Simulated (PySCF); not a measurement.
# C3H6SeSi: core binding energies at several levels of theory, part 2 of 3

PySCF 2.14.0. Atoms count from 0. Earlier steps stand in the parts before.

## (5) X-ray photoelectron lines: PBE, X2C

What the job is given:

```
{"job": {"kind": "xps", "xc": "PBE"}, "charge": 0, "multiplicity": 1}
C      2.073105     0.139406     0.172600
C      0.755412    -0.005241     0.307132
C     -0.287699    -0.177059    -0.781271
Si    -1.801285     0.029843     0.342010
Se    -0.208831     0.008795     1.987504
H      2.525985     0.126646    -0.823464
H      2.734812     0.273315     1.031407
H     -0.175055     0.547634    -1.602973
H     -0.243709    -1.189935    -1.215907
H     -2.550591     1.313772     0.203619
H     -2.782087    -1.095120     0.364283
```

With the program's defaults for keys left out, this is: delta-SCF UKS PBE, pcX-2 on the ionised atom, pcseg-1 elsewhere, spin-free X2C.

The program printed:

```text
ground state, core basis on atom 0 (C), 148 functions
  cycle   1  E = -2830.58397456  |g| = 4.80e-01
  cycle   2  E = -2830.46723543  |g| = 7.72e-01
  cycle   3  E = -2830.64436063  |g| = 1.18e-01
  cycle   4  E = -2830.64870852  |g| = 5.83e-02
  cycle   5  E = -2830.64960719  |g| = 2.27e-02
  cycle   6  E = -2830.64974621  |g| = 7.74e-03
  cycle   7  E = -2830.64976498  |g| = 1.88e-03
  cycle   8  E = -2830.64976358  |g| = 4.11e-04
  E(ground) = -2830.65284113 Eh
hole in C 1s of atom 0
  cycle   1  E = -2819.44898199  |g| = 1.53e+00
  cycle   2  E = -2817.64799156  |g| = 2.31e+00
  cycle   3  E = -2819.69693593  |g| = 7.11e-01
  cycle   4  E = -2819.72791978  |g| = 7.26e-01
  cycle   5  E = -2820.03112589  |g| = 7.62e-02
  cycle   6  E = -2820.03231276  |g| = 5.78e-02
  cycle   7  E = -2820.03420516  |g| = 1.27e-02
  cycle   8  E = -2820.03428569  |g| = 3.66e-03
  cycle   9  E = -2820.03429487  |g| = 9.71e-04
  cycle  10  E = -2820.03429674  |g| = 4.27e-04
  E(ion) = -2820.03748844 Eh   <S^2> = 0.7663   hole on atom = 1.000   binding energy = 288.858 eV
ground state, core basis on atom 1 (C), 148 functions
  cycle   1  E = -2830.65237650  |g| = 7.63e-02
  cycle   2  E = -2830.65108227  |g| = 7.61e-02
  cycle   3  E = -2830.65134830  |g| = 6.89e-02
  cycle   4  E = -2830.65257437  |g| = 8.20e-03
  cycle   5  E = -2830.65259475  |g| = 1.09e-03
  cycle   6  E = -2830.65259848  |g| = 4.60e-04
  E(ground) = -2830.65587207 Eh
hole in C 1s of atom 1
  cycle   1  E = -2819.39939410  |g| = 1.54e+00
  cycle   2  E = -2816.54133543  |g| = 2.68e+00
  cycle   3  E = -2819.62478846  |g| = 7.02e-01
  cycle   4  E = -2819.36401101  |g| = 9.15e-01
  cycle   5  E = -2819.96894424  |g| = 1.62e-01
  cycle   6  E = -2819.98155168  |g| = 1.08e-01
  cycle   7  E = -2819.98872796  |g| = 1.72e-02
  cycle   8  E = -2819.98889482  |g| = 7.08e-03
  cycle   9  E = -2819.98892788  |g| = 2.92e-03
  cycle  10  E = -2819.98893561  |g| = 1.56e-03
  cycle  11  E = -2819.98893879  |g| = 9.81e-04
  cycle  12  E = -2819.98893889  |g| = 3.20e-04
  E(ion) = -2819.99224302 Eh   <S^2> = 0.7820   hole on atom = 1.000   binding energy = 290.172 eV
ground state, core basis on atom 2 (C), 148 functions
  cycle   1  E = -2830.64893895  |g| = 7.44e-02
  cycle   2  E = -2830.64861748  |g| = 4.23e-02
  cycle   3  E = -2830.64829553  |g| = 5.46e-02
  cycle   4  E = -2830.64900206  |g| = 1.52e-02
  cycle   5  E = -2830.64906282  |g| = 1.06e-03
  cycle   6  E = -2830.64906444  |g| = 3.45e-04
  E(ground) = -2830.65240299 Eh
hole in C 1s of atom 2
  cycle   1  E = -2819.42674787  |g| = 1.53e+00
  cycle   2  E = -2817.15478770  |g| = 2.56e+00
  cycle   3  E = -2819.78875311  |g| = 5.77e-01
  cycle   4  E = -2819.80561657  |g| = 5.87e-01
  cycle   5  E = -2819.98803976  |g| = 1.55e-01
  cycle   6  E = -2819.99742724  |g| = 7.47e-02
  cycle   7  E = -2820.00090394  |g| = 2.14e-02
  cycle   8  E = -2820.00115821  |g| = 7.47e-03
  cycle   9  E = -2820.00119534  |g| = 2.21e-03
  cycle  10  E = -2820.00119445  |g| = 5.84e-04
  cycle  11  E = -2820.00119731  |g| = 1.62e-04
  E(ion) = -2820.00463167 Eh   <S^2> = 0.7614   hole on atom = 1.000   binding energy = 289.741 eV
ground state, core basis on atom 3 (Si), 159 functions
  cycle   1  E = -2830.71500867  |g| = 2.67e-01
  cycle   2  E = -2830.71490500  |g| = 4.79e-02
  cycle   3  E = -2830.71447985  |g| = 5.48e-02
  cycle   4  E = -2830.71516717  |g| = 1.74e-02
  cycle   5  E = -2830.71523980  |g| = 6.13e-03
  cycle   6  E = -2830.71524867  |g| = 6.98e-04
  cycle   7  E = -2830.71525372  |g| = 2.31e-04
  E(ground) = -2830.71896508 Eh
hole in Si 1s of atom 3
  cycle   1  E = -2761.86810514  |g| = 4.42e+00
  cycle   2  E = -2760.11040572  |g| = 2.84e+00
  cycle   3  E = -2756.02681780  |g| = 2.72e+00
  cycle   4  E = -2762.79737801  |g| = 5.18e-01
  cycle   5  E = -2762.77437423  |g| = 6.01e-01
  cycle   6  E = -2762.93322095  |g| = 2.48e-01
  cycle   7  E = -2762.96735671  |g| = 4.12e-02
  cycle   8  E = -2762.96814124  |g| = 2.21e-02
  cycle   9  E = -2762.96845856  |g| = 7.65e-03
  cycle  10  E = -2762.96849918  |g| = 2.09e-03
  cycle  11  E = -2762.96850026  |g| = 4.99e-04
  E(ion) = -2762.97222904 Eh   <S^2> = 0.7517   hole on atom = 1.000   binding energy = 1843.483 eV
hole in Si 2p of atom 3
  cycle   1  E = -2826.45439264  |g| = 1.24e+00
  cycle   2  E = -2824.73584182  |g| = 1.88e+00
  cycle   3  E = -2826.34336021  |g| = 8.18e-01
  cycle   4  E = -2826.77860275  |g| = 1.72e-01
  cycle   5  E = -2826.76573100  |g| = 2.14e-01
  cycle   6  E = -2826.79682284  |g| = 4.79e-02
  cycle   7  E = -2826.79808495  |g| = 2.19e-02
  cycle   8  E = -2826.79831229  |g| = 6.44e-03
  cycle   9  E = -2826.79833700  |g| = 2.09e-03
  cycle  10  E = -2826.79833929  |g| = 5.72e-04
  cycle  11  E = -2826.79834025  |g| = 1.31e-04
  E(ion) = -2826.80203878 Eh   <S^2> = 0.7531   hole on atom = 1.002   binding energy = 106.585 eV
  2p3/2 = 106.318 eV   2p1/2 = 106.944 eV
```

Wall time 19 s (1 thread of Arm Neoverse V2, shared host); peak memory 0.62 GiB.

The holes in one table. −ε is the ground-state orbital energy:

| hole | stands for | environment | ΔSCF (eV; 2p as the shell's mean) | −ε (eV) | ⟨S²⟩ |
| --- | --- | --- | --- | --- | --- |
| C1s on C0 | C0 | terminal =CH2 carbon | 288.86 | 268.9 | 0.766 |
| C1s on C1 | C1 | fully substituted alkene carbon | 290.17 | 270.3 | 0.782 |
| C1s on C2 | C2 | allylic sp3 CH2 bonded to Si | 289.74 | 269.5 | 0.761 |
| Si1s on Si3 | Si3 | silicon bonded to C, Se, 2 H, in a 4-membered ring | 1843.48 | 1784.1 | 0.752 |
| Si2p on Si3 | Si3 | silicon bonded to C, Se, 2 H, in a 4-membered ring | 106.53 | 94.6 | 0.753 |

With the spin-orbit splitting: Si3 2p3/2 106.32, 2p1/2 106.94 eV. The table gives each 2p level as the mean over the whole 2p shell (two parts 2p3/2, one part 2p1/2), which differs a little from the single hole in the log.

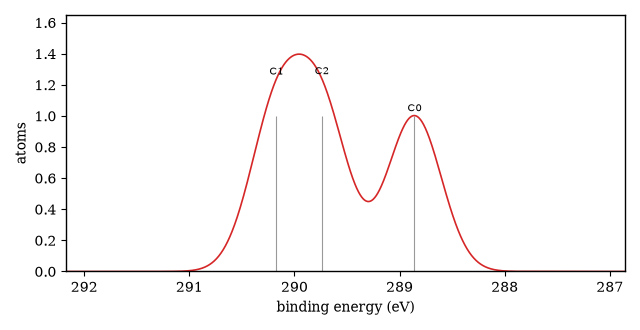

The C1s photoelectron lines, weighted by the number of atoms. Lines are broadened to a width of 0.60 eV (Gaussian).

## (6) X-ray photoelectron lines: HF, X2C

Same as in step 5 but for these lines:

```diff
@@ -1,2 +1,2 @@
-{"job": {"kind": "xps", "xc": "PBE"}, "charge": 0, "multiplicity": 1}
+{"job": {"kind": "xps", "xc": "HF"}, "charge": 0, "multiplicity": 1}
 C      2.073105     0.139406     0.172600
```

With the program's defaults for keys left out, this is: delta-SCF UKS HF, pcX-2 on the ionised atom, pcseg-1 elsewhere, spin-free X2C.

The program printed:

```text
ground state, core basis on atom 0 (C), 148 functions
  cycle   1  E = -2828.07258329  |g| = 4.37e-01
  cycle   2  E = -2828.13486406  |g| = 2.42e-01
  cycle   3  E = -2828.15076509  |g| = 6.91e-02
  cycle   4  E = -2828.15279504  |g| = 1.88e-02
  cycle   5  E = -2828.15292682  |g| = 4.49e-03
  cycle   6  E = -2828.15294627  |g| = 1.98e-03
  cycle   7  E = -2828.15294957  |g| = 5.46e-04
  cycle   8  E = -2828.15294982  |g| = 1.73e-04
  E(ground) = -2828.15294982 Eh
hole in C 1s of atom 0
  cycle   1  E = -2816.92088290  |g| = 1.49e+00
  cycle   2  E = -2817.23087368  |g| = 8.83e-01
  cycle   3  E = -2817.50091170  |g| = 1.19e-01
  cycle   4  E = -2817.50879239  |g| = 2.98e-02
  cycle   5  E = -2817.51000801  |g| = 1.87e-02
  cycle   6  E = -2817.51089957  |g| = 1.05e-02
  cycle   7  E = -2817.51124413  |g| = 7.04e-03
  cycle   8  E = -2817.51146786  |g| = 4.73e-03
  cycle   9  E = -2817.51158170  |g| = 1.81e-03
  cycle  10  E = -2817.51159694  |g| = 9.32e-04
  cycle  11  E = -2817.51159985  |g| = 4.45e-04
  E(ion) = -2817.51159985 Eh   <S^2> = 0.8363   hole on atom = 1.000   binding energy = 289.566 eV
ground state, core basis on atom 1 (C), 148 functions
  cycle   1  E = -2828.15887663  |g| = 3.18e-02
  cycle   2  E = -2828.15900533  |g| = 9.91e-03
  cycle   3  E = -2828.15902344  |g| = 5.49e-03
  cycle   4  E = -2828.15903101  |g| = 4.09e-04
  E(ground) = -2828.15903101 Eh
hole in C 1s of atom 1
  cycle   1  E = -2816.87365193  |g| = 1.51e+00
  cycle   2  E = -2817.04405827  |g| = 1.09e+00
  cycle   3  E = -2817.45956865  |g| = 1.62e-01
  cycle   4  E = -2817.47350173  |g| = 4.67e-02
  cycle   5  E = -2817.47560164  |g| = 2.78e-02
  cycle   6  E = -2817.47765961  |g| = 2.29e-02
  cycle   7  E = -2817.48024251  |g| = 2.03e-02
  cycle   8  E = -2817.48357626  |g| = 1.64e-02
  cycle   9  E = -2817.48639261  |g| = 5.45e-03
  cycle  10  E = -2817.48633552  |g| = 4.15e-03
  cycle  11  E = -2817.48644098  |g| = 1.67e-03
  cycle  12  E = -2817.48644442  |g| = 9.85e-04
  cycle  13  E = -2817.48644928  |g| = 2.38e-04
  E(ion) = -2817.48644928 Eh   <S^2> = 1.1894   hole on atom = 1.000   binding energy = 290.416 eV
ground state, core basis on atom 2 (C), 148 functions
  cycle   1  E = -2828.15380986  |g| = 2.85e-02
  cycle   2  E = -2828.15390788  |g| = 7.28e-03
  cycle   3  E = -2828.15391900  |g| = 3.78e-03
  cycle   4  E = -2828.15392273  |g| = 5.89e-04
  cycle   5  E = -2828.15392287  |g| = 2.50e-04
  E(ground) = -2828.15392287 Eh
hole in C 1s of atom 2
  cycle   1  E = -2816.91057502  |g| = 1.50e+00
  cycle   2  E = -2817.23468727  |g| = 8.35e-01
  cycle   3  E = -2817.47443802  |g| = 1.26e-01
  cycle   4  E = -2817.48142944  |g| = 3.75e-02
  cycle   5  E = -2817.48229018  |g| = 1.68e-02
  cycle   6  E = -2817.48275700  |g| = 9.55e-03
  cycle   7  E = -2817.48297796  |g| = 4.08e-03
  cycle   8  E = -2817.48302200  |g| = 2.09e-03
  cycle   9  E = -2817.48303706  |g| = 1.77e-03
  cycle  10  E = -2817.48304819  |g| = 1.74e-03
  cycle  11  E = -2817.48305782  |g| = 1.74e-03
  cycle  12  E = -2817.48304425  |g| = 1.73e-03
  cycle  13  E = -2817.48287584  |g| = 1.65e-03
  cycle  14  E = -2817.48268192  |g| = 1.90e-03
  cycle  15  E = -2817.48289872  |g| = 2.38e-03
  cycle  16  E = -2817.48338062  |g| = 4.84e-03
  cycle  17  E = -2817.48340315  |g| = 4.30e-03
  cycle  18  E = -2817.48340443  |g| = 1.59e-03
  cycle  19  E = -2817.48345053  |g| = 1.23e-03
  cycle  20  E = -2817.48351656  |g| = 5.37e-04
  cycle  21  E = -2817.48351135  |g| = 1.26e-03
  cycle  22  E = -2817.48350506  |g| = 8.85e-04
  cycle  23  E = -2817.48351533  |g| = 9.00e-04
  cycle  24  E = -2817.48352300  |g| = 5.43e-04
  cycle  25  E = -2817.48352680  |g| = 2.37e-05
  E(ion) = -2817.48352680 Eh   <S^2> = 0.8773   hole on atom = 1.000   binding energy = 290.356 eV
ground state, core basis on atom 3 (Si), 159 functions
  cycle   1  E = -2828.21999855  |g| = 7.29e-02
  cycle   2  E = -2828.22020037  |g| = 8.51e-03
  cycle   3  E = -2828.22021355  |g| = 3.65e-03
  cycle   4  E = -2828.22021724  |g| = 1.08e-03
  cycle   5  E = -2828.22021766  |g| = 3.39e-04
  E(ground) = -2828.22021766 Eh
hole in Si 1s of atom 3
  cycle   1  E = -2759.24777413  |g| = 4.32e+00
  cycle   2  E = -2760.16064420  |g| = 1.06e+00
  cycle   3  E = -2760.30373330  |g| = 1.46e-01
  cycle   4  E = -2760.31358935  |g| = 4.49e-02
  cycle   5  E = -2760.31479220  |g| = 9.51e-03
  cycle   6  E = -2760.31490671  |g| = 5.58e-03
  cycle   7  E = -2760.31495682  |g| = 2.55e-03
  cycle   8  E = -2760.31497875  |g| = 1.45e-03
  cycle   9  E = -2760.31498640  |g| = 9.22e-04
  cycle  10  E = -2760.31499077  |g| = 4.28e-04
  E(ion) = -2760.31499077 Eh   <S^2> = 0.7571   hole on atom = 1.000   binding energy = 1847.795 eV
hole in Si 2p of atom 3
  cycle   1  E = -2823.96116561  |g| = 1.21e+00
  cycle   2  E = -2824.23247547  |g| = 4.64e-01
  cycle   3  E = -2824.29319887  |g| = 6.01e-02
  cycle   4  E = -2824.29555202  |g| = 2.42e-02
  cycle   5  E = -2824.29609811  |g| = 1.01e-02
  cycle   6  E = -2824.29629820  |g| = 6.89e-03
  cycle   7  E = -2824.29645254  |g| = 3.74e-03
  cycle   8  E = -2824.29652026  |g| = 1.97e-03
  cycle   9  E = -2824.29653926  |g| = 8.90e-04
  cycle  10  E = -2824.29654258  |g| = 3.02e-04
  E(ion) = -2824.29654258 Eh   <S^2> = 0.7796   hole on atom = 1.002   binding energy = 106.769 eV
  2p3/2 = 106.553 eV   2p1/2 = 107.147 eV
```

Wall time 33 s (1 thread of Arm Neoverse V2, shared host); peak memory 0.58 GiB.

Binding energies by hole, beside the orbital energy of the ground state; the difference holds orbital relaxation and, for a density functional, its self-interaction error:

```
       hole  stands for                                         environment  ΔSCF (eV; 2p as the shell's mean)  −ε (eV)   ⟨S²⟩
  C1s on C0          C0                                terminal =CH2 carbon                             289.57    305.6  0.836
  C1s on C1          C1                     fully substituted alkene carbon                  290.42 (doubtful)    307.1  1.189
  C1s on C2          C2                        allylic sp3 CH2 bonded to Si                  290.36 (doubtful)    305.9  0.877
Si1s on Si3         Si3  silicon bonded to C, Se, 2 H, in a 4-membered ring                            1847.80   1876.8  0.757
Si2p on Si3         Si3  silicon bonded to C, Se, 2 H, in a 4-membered ring                             106.75    115.9  0.780
```

Doubtful: the ion did not converge, its hole moved, or its ⟨S²⟩ is well above 0.75. Rows just under that mark are hardly safer.

With the spin-orbit splitting: Si3 2p3/2 106.55, 2p1/2 107.15 eV. The table gives each 2p level as the mean over the whole 2p shell (two parts 2p3/2, one part 2p1/2), which differs a little from the single hole in the log.

## (7) Core-electron binding energies: SCAN, X2C

Same as in step 6 but for these lines:

```diff
@@ -1,2 +1,2 @@
-{"job": {"kind": "xps", "xc": "HF"}, "charge": 0, "multiplicity": 1}
+{"job": {"kind": "xps", "basis": "pcX-1"}, "charge": 0, "multiplicity": 1}
 C      2.073105     0.139406     0.172600
```

With the program's defaults for keys left out, this is: delta-SCF UKS SCAN, pcX-1 on the ionised atom, pcseg-1 elsewhere, spin-free X2C.

The program printed:

```text
ground state, core basis on atom 0 (C), 127 functions
  cycle   1  E = -2831.28490478  |g| = 4.40e-01
  cycle   2  E = -2831.23424204  |g| = 5.86e-01
  cycle   3  E = -2831.33824447  |g| = 7.94e-02
  cycle   4  E = -2831.34014516  |g| = 4.24e-02
  cycle   5  E = -2831.34066535  |g| = 1.57e-02
  cycle   6  E = -2831.34073410  |g| = 5.75e-03
  cycle   7  E = -2831.34074060  |g| = 2.12e-03
  cycle   8  E = -2831.34074142  |g| = 5.87e-04
  cycle   9  E = -2831.34074048  |g| = 1.78e-04
  E(ground) = -2831.38646940 Eh
hole in C 1s of atom 0
  cycle   1  E = -2820.10545634  |g| = 1.51e+00
  cycle   2  E = -2818.77567977  |g| = 2.04e+00
  cycle   3  E = -2820.40361734  |g| = 6.67e-01
  cycle   4  E = -2820.52684926  |g| = 5.32e-01
  cycle   5  E = -2820.68997141  |g| = 9.59e-02
  cycle   6  E = -2820.69386923  |g| = 3.82e-02
  cycle   7  E = -2820.69476837  |g| = 6.93e-03
  cycle   8  E = -2820.69481032  |g| = 3.33e-03
  cycle   9  E = -2820.69482123  |g| = 2.04e-03
  cycle  10  E = -2820.69482757  |g| = 1.05e-03
  cycle  11  E = -2820.69482971  |g| = 6.18e-04
  cycle  12  E = -2820.69482941  |g| = 2.75e-04
  E(ion) = -2820.74034883 Eh   <S^2> = 0.7788   hole on atom = 1.000   binding energy = 289.696 eV
ground state, core basis on atom 1 (C), 127 functions
  cycle   1  E = -2831.34006972  |g| = 5.84e-02
  cycle   2  E = -2831.33649416  |g| = 1.28e-01
  cycle   3  E = -2831.34086630  |g| = 1.05e-02
  cycle   4  E = -2831.34088799  |g| = 5.39e-03
  cycle   5  E = -2831.34089748  |g| = 1.83e-03
  cycle   6  E = -2831.34089948  |g| = 3.44e-04
  E(ground) = -2831.38669767 Eh
hole in C 1s of atom 1
  cycle   1  E = -2820.05189463  |g| = 1.52e+00
  cycle   2  E = -2818.06206640  |g| = 2.36e+00
  cycle   3  E = -2820.38726804  |g| = 6.15e-01
  cycle   4  E = -2820.21096067  |g| = 7.56e-01
  cycle   5  E = -2820.62888106  |g| = 1.73e-01
  cycle   6  E = -2820.64473805  |g| = 8.12e-02
  cycle   7  E = -2820.64828858  |g| = 2.27e-02
  cycle   8  E = -2820.64874071  |g| = 1.05e-02
  cycle   9  E = -2820.64898409  |g| = 7.47e-03
  cycle  10  E = -2820.64920443  |g| = 5.67e-03
  cycle  11  E = -2820.64928960  |g| = 2.83e-03
  cycle  12  E = -2820.64929834  |g| = 1.22e-03
  cycle  13  E = -2820.64930073  |g| = 5.56e-04
  cycle  14  E = -2820.64930311  |g| = 1.85e-04
  E(ion) = -2820.69446704 Eh   <S^2> = 0.8563   hole on atom = 1.000   binding energy = 290.950 eV
ground state, core basis on atom 2 (C), 127 functions
  cycle   1  E = -2831.33942815  |g| = 4.43e-02
  cycle   2  E = -2831.33842929  |g| = 7.46e-02
  cycle   3  E = -2831.33981884  |g| = 1.47e-02
  cycle   4  E = -2831.33987187  |g| = 5.66e-03
  cycle   5  E = -2831.33987733  |g| = 6.20e-04
  cycle   6  E = -2831.33987931  |g| = 2.28e-04
  E(ground) = -2831.38562231 Eh
hole in C 1s of atom 2
  cycle   1  E = -2820.08361726  |g| = 1.51e+00
  cycle   2  E = -2819.09142555  |g| = 1.98e+00
  cycle   3  E = -2820.52845948  |g| = 5.01e-01
  cycle   4  E = -2820.56473914  |g| = 4.22e-01
  cycle   5  E = -2820.65908097  |g| = 7.44e-02
  cycle   6  E = -2820.66094826  |g| = 3.83e-02
  cycle   7  E = -2820.66196304  |g| = 8.59e-03
  cycle   8  E = -2820.66200766  |g| = 4.85e-03
  cycle   9  E = -2820.66203023  |g| = 2.01e-03
  cycle  10  E = -2820.66203747  |g| = 1.36e-03
  cycle  11  E = -2820.66204490  |g| = 1.05e-03
  cycle  12  E = -2820.66205324  |g| = 8.80e-04
  cycle  13  E = -2820.66206302  |g| = 5.84e-04
  cycle  14  E = -2820.66206693  |g| = 2.91e-04
  E(ion) = -2820.70724086 Eh   <S^2> = 0.7738   hole on atom = 1.000   binding energy = 290.574 eV
ground state, core basis on atom 3 (Si), 139 functions
  cycle   1  E = -2831.43542179  |g| = 1.83e-01
  cycle   2  E = -2831.43506219  |g| = 5.66e-02
  cycle   3  E = -2831.43440480  |g| = 7.14e-02
  cycle   4  E = -2831.43575419  |g| = 1.87e-02
  cycle   5  E = -2831.43583352  |g| = 5.56e-03
  cycle   6  E = -2831.43584274  |g| = 5.36e-04
  cycle   7  E = -2831.43584686  |g| = 1.72e-04
  E(ground) = -2831.44023418 Eh
hole in Si 1s of atom 3
  cycle   1  E = -2762.48390617  |g| = 4.35e+00
  cycle   2  E = -2761.39803658  |g| = 2.44e+00
  cycle   3  E = -2759.01592210  |g| = 2.14e+00
  cycle   4  E = -2763.41360409  |g| = 4.67e-01
  cycle   5  E = -2763.45195736  |g| = 4.22e-01
  cycle   6  E = -2763.54002818  |g| = 1.59e-01
  cycle   7  E = -2763.55387776  |g| = 3.74e-02
  cycle   8  E = -2763.55451917  |g| = 1.90e-02
  cycle   9  E = -2763.55477296  |g| = 3.88e-03
  cycle  10  E = -2763.55478294  |g| = 8.58e-04
  cycle  11  E = -2763.55478204  |g| = 2.44e-04
  E(ion) = -2763.56768645 Eh   <S^2> = 0.7529   hole on atom = 1.000   binding energy = 1846.906 eV
hole in Si 2p of atom 3
  cycle   1  E = -2827.13987698  |g| = 1.23e+00
  cycle   2  E = -2825.86420820  |g| = 1.58e+00
  cycle   3  E = -2827.06365864  |g| = 7.69e-01
  cycle   4  E = -2827.46067787  |g| = 1.40e-01
  cycle   5  E = -2827.45445436  |g| = 1.70e-01
  cycle   6  E = -2827.47441070  |g| = 3.43e-02
  cycle   7  E = -2827.47511432  |g| = 1.35e-02
  cycle   8  E = -2827.47519147  |g| = 6.55e-03
  cycle   9  E = -2827.47521763  |g| = 1.59e-03
  cycle  10  E = -2827.47521770  |g| = 5.84e-04
  cycle  11  E = -2827.47521768  |g| = 2.62e-04
  E(ion) = -2827.49133267 Eh   <S^2> = 0.7542   hole on atom = 1.002   binding energy = 107.455 eV
  2p3/2 = 107.201 eV   2p1/2 = 107.823 eV
```

It took 25 s on 1 thread of Arm Neoverse V2, shared host; peak memory 0.5 GiB.

Binding energies by hole, beside the orbital energy of the ground state; the difference holds orbital relaxation and, for a density functional, its self-interaction error:

```csv
hole,stands for,environment,ΔSCF (eV; 2p as the shell's mean),−ε (eV),⟨S²⟩
C1s on C0,C0,terminal =CH2 carbon,289.70,273.4,0.779
C1s on C1,C1,fully substituted alkene carbon,290.95 (doubtful),274.8,0.856
C1s on C2,C2,allylic sp3 CH2 bonded to Si,290.57,273.9,0.774
Si1s on Si3,Si3,"silicon bonded to C, Se, 2 H, in a 4-membered ring",1846.91,1794.1,0.753
Si2p on Si3,Si3,"silicon bonded to C, Se, 2 H, in a 4-membered ring",107.41,96.9,0.754
```

Doubtful: the ion did not converge, its hole moved, or its ⟨S²⟩ is well above 0.75.

With the spin-orbit splitting: Si3 2p3/2 107.20, 2p1/2 107.82 eV. The table gives each 2p level as the mean over the whole 2p shell (two parts 2p3/2, one part 2p1/2), which differs a little from the single hole in the log.

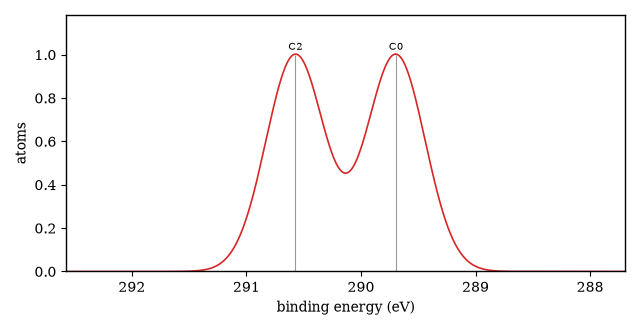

The C1s photoelectron lines, weighted by the number of atoms. Only 2 of the 3 C atoms are covered by sound results. Lines are broadened to a width of 0.60 eV (Gaussian).

(Continued in part 3 of 3.)
